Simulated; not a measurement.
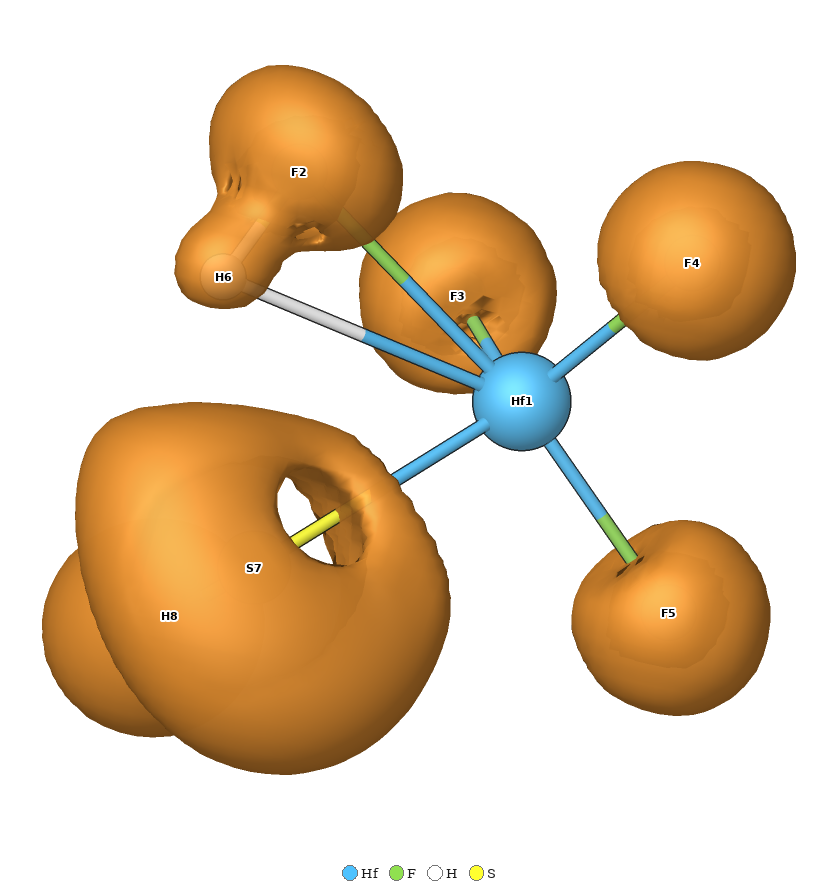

Figure 1: F4H2HfS. Isosurface of the ELF at 0.8 (orange), seen at a tilt. Core shells and regions of very low density are left out.

The product side of a reaction path; geometry: PBE0-D4/def2-TZVP; core potentials replace the inner electrons of Hf.

All numbers below come from an electronic-structure code, RKS PBE0-D4/def2-TZVPP.

Input file:

```
crystal:
  periodic: [false, false, false]
  atoms:
    - {symbol: Hf, position_ang: [-0.725137, -0.152013, -0.361266]}
    - {symbol: F, position_ang: [1.045932, -1.428774, 0.607655]}
    - {symbol: F, position_ang: [0.090484, -0.710321, -1.977159]}
    - {symbol: F, position_ang: [-1.814415, -1.410741, 0.540866]}
    - {symbol: F, position_ang: [-1.986290, 1.100147, -1.006520]}
    - {symbol: H, position_ang: [1.363519, -0.603306, 1.004730]}
    - {symbol: S, position_ang: [0.686455, 1.344822, 1.125429]}
    - {symbol: H, position_ang: [1.339453, 1.860188, 0.066263]}
basis:
  gaussian: {orbitals: def2-TZVPP}
hamiltonian: {xc: pbe0, dispersion: d4}
output: {orbitals: {seedname: orbitals}}
```

Launched as:

```sh
dft run in.yaml --threads 8 --pin off --events-out ev --progress --plain --max-ram 19148MiB
```

What do the ELF domains correspond to?

At this value the surface marks out one region around a hydrogen nucleus, three regions wrapped around F (the valence shell of each), one region wrapped around S (its valence shell) and one joined region spread over several atoms (F, H), in which their bonds and any lone pairs are merged.

Values along some short contacts:
Hf–F (1.89 Å): the ELF peaks at about 0.85 in the valence shell of F, 0.5 Å from its nucleus, and drops to about 0.20 between the two atoms. Hf–S (2.54 Å): the ELF peaks at about 0.90 in the valence shell of S, 0.9 Å from its nucleus, and is about 0.55 at the midpoint.

Cost: the PBE0-D4/def2-TZVPP run behind this (8 atoms in its input) took 1.9 s on 8 threads of Arm Neoverse V2. The host was shared, so the time is rough. The program was a development build.
